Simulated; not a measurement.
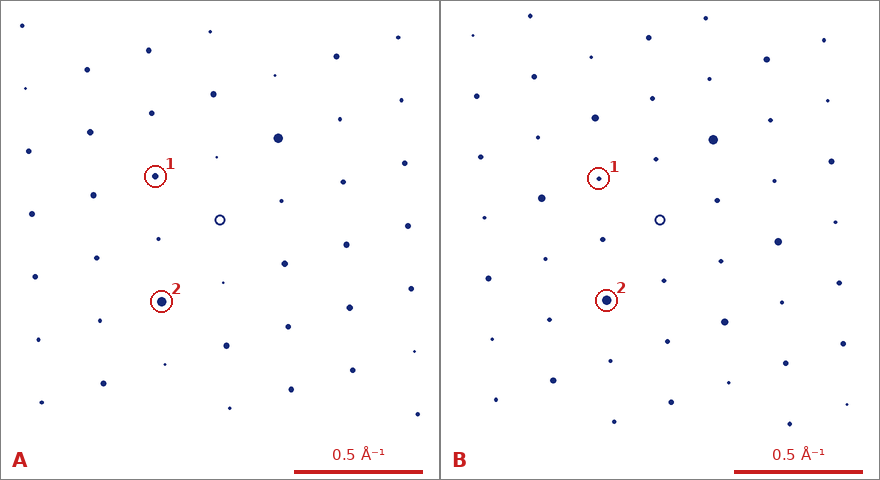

Kinematic electron diffraction patterns (120 kV, B = 0.5 Å², same scale) along [1-10] of the run's own cell, for the start and the end of one relaxation of Na3Sb2 with DFT, PAW plane waves, pbe. k mesh 4×4×3. The start is a generated model structure, and the relaxation ends in the nearest stationary point of its symmetry, not necessarily the ground state. Spot 1 is -1 -1 -2 and spot 2 is 1 1 -2 in both.

Start structure:

```yaml
crystal:
  lattice:
    - [4.35830, 4.46326, 0.00000]
    - [4.35830, -4.46326, 0.00000]
    - [2.30207, 0.00000, -8.46718]
  atoms:
    - { symbol: Sb, position: [0.87770, 0.31344, 0.83960] }
    - { symbol: Sb, position: [0.68656, 0.12230, 0.66040] }
    - { symbol: Sb, position: [0.12230, 0.68656, 0.16040] }
    - { symbol: Sb, position: [0.31344, 0.87770, 0.33960] }
    - { symbol: Na, position: [0.75921, 0.66429, 0.51484] }
    - { symbol: Na, position: [0.33571, 0.24079, 0.98516] }
    - { symbol: Na, position: [0.24079, 0.33571, 0.48516] }
    - { symbol: Na, position: [0.66429, 0.75921, 0.01484] }
    - { symbol: Na, position: [0.16063, 0.83937, 0.75000] }
    - { symbol: Na, position: [0.83937, 0.16063, 0.25000] }
```

### Which pattern belongs to the start structure, and which to the relaxed one?

B is the start: its cell gives d(1) = 3.474 Å, d(2) = 2.656 Å and an angle of 90.4°. A is the relaxed structure, with d(1) = 3.271 Å (-5.9 %), d(2) = 2.548 Å (-4.0 %) and 88.5°.

### Name reflections whose intensity changes strongly on relaxation.

2 2 4 goes from 2.1 to 24 % of the strongest spot; 3 3 2 goes from 0.9 to 13 % of the strongest spot; 1 1 2 goes from 5.8 to 23 % of the strongest spot.

### Summarise the relaxation behind the change.

The volume changed by -11.0 % to 29.31 Å³ an atom; with the mean shift removed, the atoms moved by up to 0.23 Å relative to the cell; the space group stayed C2/c (No. 15); the free energy fell by 99 meV an atom. Relaxed cell: a = 6.078 Å, b = 6.078 Å, c = 8.191 Å, α = 80.27°, β = 80.27°, γ = 92.62°.

Cost: the run behind this (10 atoms in its input) needed 2.5 min of wall time on 2 threads of Arm Neoverse V1, with a peak memory of 0.78 GiB. Launch command: `dft run input.yaml --threads 2 --pin off --max-ram 2560MiB --backend cpu --events-out ev --progress --plain --runs-dir out`. The host was shared, and the program was a development build.
